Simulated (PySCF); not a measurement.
```xyz
20

Ge   -0.1616   -0.2347   -0.4134
C    -0.1230   -0.2381    1.5522
C     0.6172    0.9444    2.1648
H     0.3323   -1.1898    1.8757
H    -1.1677   -0.2667    1.9067
H     0.6094    0.9122    3.2666
H     1.6732    0.9707    1.8503
H     0.1686    1.9055    1.8660
C     1.6720   -0.2593   -1.1007
H     2.2053    0.6641   -0.8292
H     1.6755   -0.3443   -2.1980
H     2.2313   -1.1130   -0.6885
C    -1.0684    1.3809   -1.0495
H    -1.1323    1.3819   -2.1480
H    -0.5252    2.2857   -0.7377
H    -2.0911    1.4378   -0.6469
C    -1.1207   -1.8189   -1.0477
H    -2.1491   -1.8378   -0.6565
H    -0.6114   -2.7378   -0.7196
H    -1.1718   -1.8287   -2.1470
```

Geometry: PBE0-D3(BJ)/def2-SVP.

Level of theory: PBE0/def2-SVPD, SCF density, gas phase in PySCF 2.14.0.

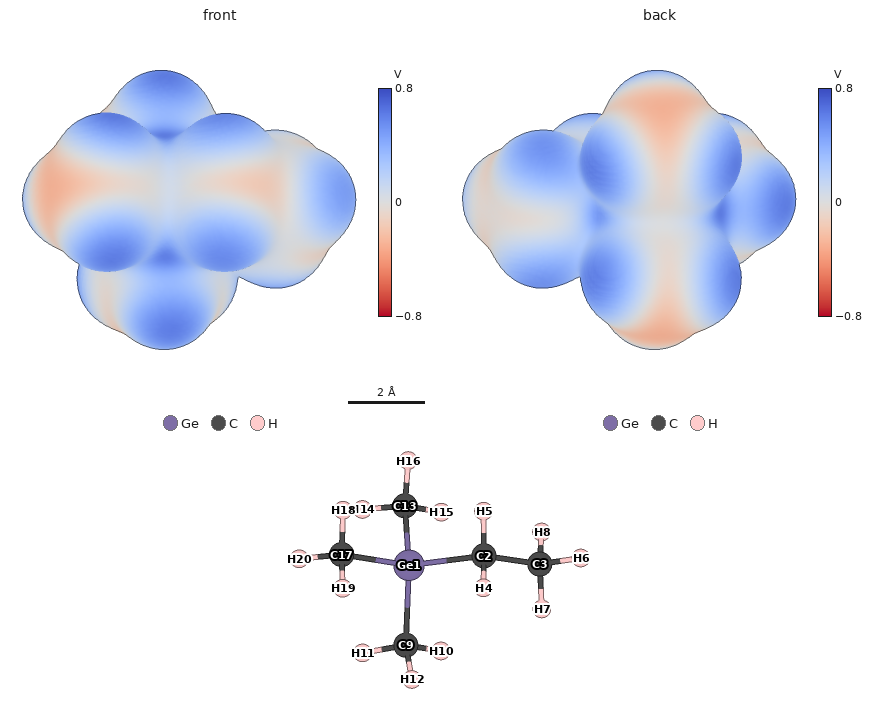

C$_{5}$H$_{14}$Ge (GeEtMe3). The electrostatic potential painted on the density surface at 0.002 e/bohr³, seen from the front and from behind; the colour scale runs from red (negative) to blue (positive). The bare structure is drawn below in the same view.

**Which sites attract a positive test charge, and which a negative one?**

A positive charge is drawn to the negative regions and a negative charge to the positive ones. The most negative region (about −0.3 V) lies over C9, C13 and C17, the most positive (about +0.6 V) over the Ge and H atoms.

**What dipole moment does the calculation give?**

Its dipole moment is 0.09 D.

Timing: the TDDFT PBE0/def2-SVPD run behind this (20 atoms in its input) took 71 s of wall time on one thread of Intel Xeon at 2.8 GHz, with a peak memory of 1.1 GiB. The host was shared with other jobs, which can slow a run.
